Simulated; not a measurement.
# CH5BrOSi (SMILES C[SiH](O)Br): what the fields show

Input

```
crystal:
  periodic: [false, false, false]
  atoms:
    - {symbol: C, position_ang: [-0.516114, 1.011283, -0.365252]}
    - {symbol: Si, position_ang: [-0.062848, -0.654108, 0.307463]}
    - {symbol: O, position_ang: [1.369150, -0.668239, 1.099837]}
    - {symbol: Br, position_ang: [0.017011, -2.077661, -1.414097]}
    - {symbol: H, position_ang: [-1.493755, 0.972530, -0.850981]}
    - {symbol: H, position_ang: [-0.558482, 1.742921, 0.446106]}
    - {symbol: H, position_ang: [0.215104, 1.350733, -1.102468]}
    - {symbol: H, position_ang: [-1.054866, -1.172524, 1.270787]}
    - {symbol: H, position_ang: [2.173300, -0.551335, 0.591606]}
basis:
  gaussian: {orbitals: def2-TZVPP}
hamiltonian: {xc: pbe0, dispersion: d4}
output: {orbitals: {seedname: orbitals}}
```

Command:

```sh
dft run in.yaml --threads 4 --pin off --events-out ev --progress --plain --max-ram 10444MiB
```

Geometry: PBE0-D4/def2-TZVP.

Computed with RKS PBE0-D4/def2-TZVPP.

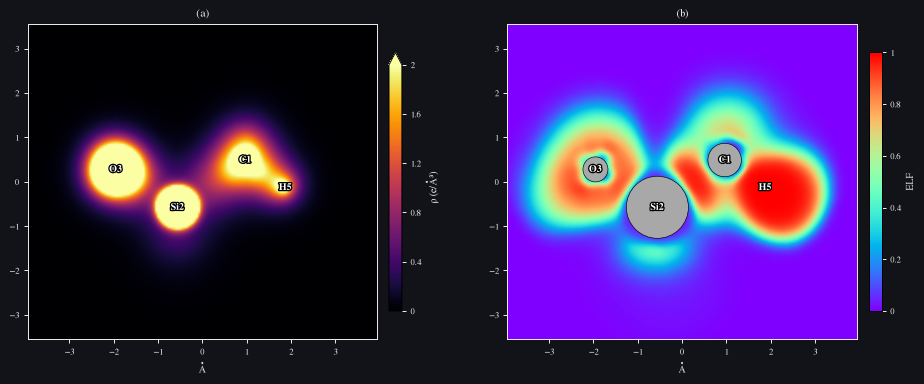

Figure 1. (a) electron density; (b) ELF on the plane of atoms Si2, C1 and H5. Grey discs cover the atomic cores in the ELF map.

**Describe what can be read from this map.**

The plane passes through C, Si, O and H nuclei.
Si–O (1.64 Å): ρ at the midpoint is about 1.2 e/Å³; the ELF peaks at about 0.90 between the atoms; a polar covalent bond.
C–Si (1.85 Å): the density is about 1 e/Å³ at the midpoint; the ELF peaks at about 0.95 between the atoms; a covalent bond.
C–H (1.09 Å): the density is about 2 e/Å³ at the midpoint; the ELF climbs to about 1 towards the hydrogen, as it does in any bond to H; an ordinary covalent bond to hydrogen.
The ELF also peaks beside O3, away from the bonds: lone-pair regions.

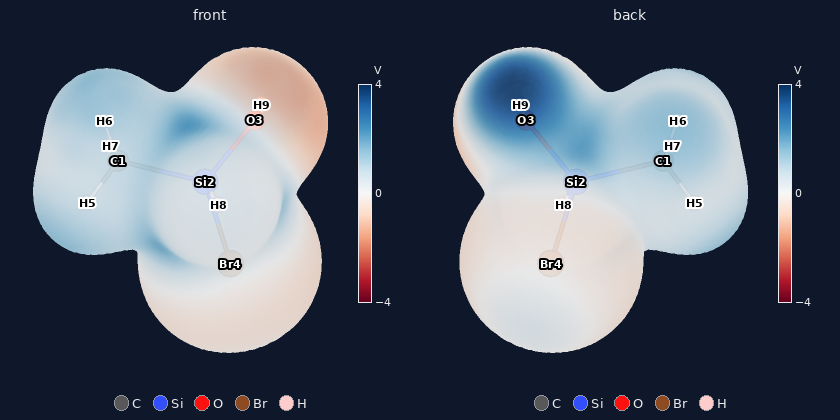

Figure 2. The electrostatic potential painted on the density surface at 0.004 e/bohr³, seen from the front and from behind; red is negative and blue positive.

**Where is the surface potential most negative and most positive?**

The most negative region (about −1.3 V, or −30 kcal/mol for a unit charge) lies over O3, the most positive (about +3.7 V, or +85 kcal/mol for a unit charge) over H9. Br4 shows a σ-hole: about +0.4 V, or +9 kcal/mol for a unit charge at the tip opposite its bond, against about −0.4 V, or −9 kcal/mol for a unit charge on its flanks. O3 is a likely acceptor of a hydrogen bond.

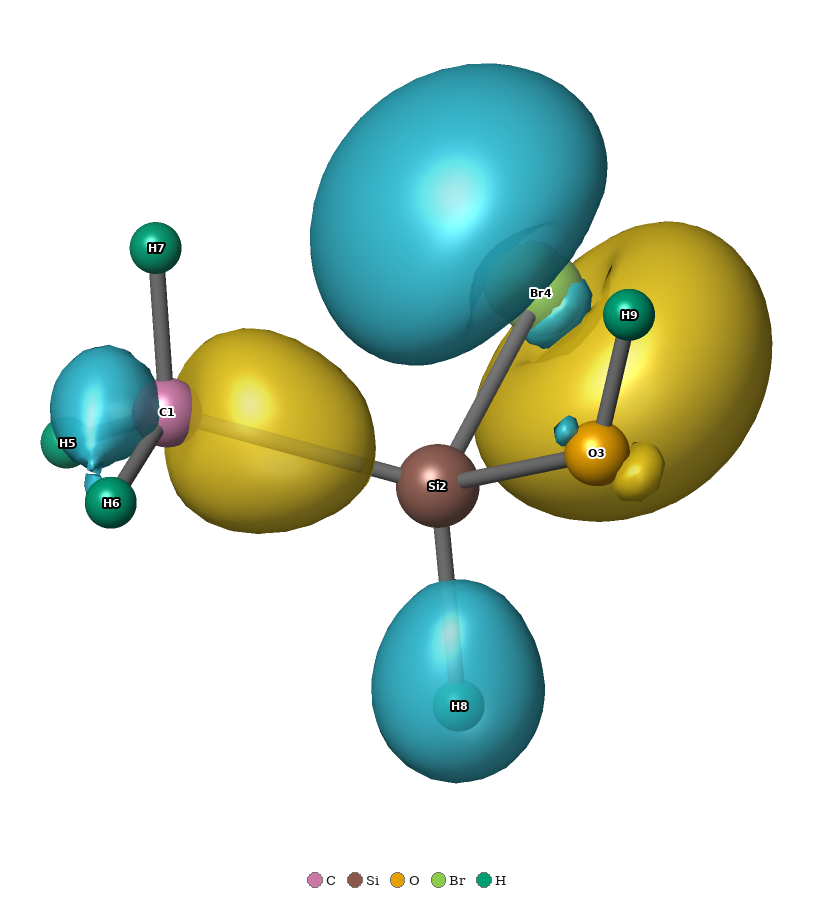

Figure 3. The HOMO at ±0.15 Å⁻³ᐟ² (yellow and cyan are the two phases), seen from one side.

**Describe this orbital and give its energy.**

Its weight (Hirshfeld) is mainly on Br4 (about 75 %), Si2 (about 10 %) and C1 (about 10 %); largely a lone pair of Br4. Its energy is −8.23 eV.

A run of the PBE0-D4/def2-TZVPP single point behind this (9 atoms in its input) took 1.1 s (wall time) on 4 threads of AMD EPYC 9R45. The host was shared, and the program was a development build.
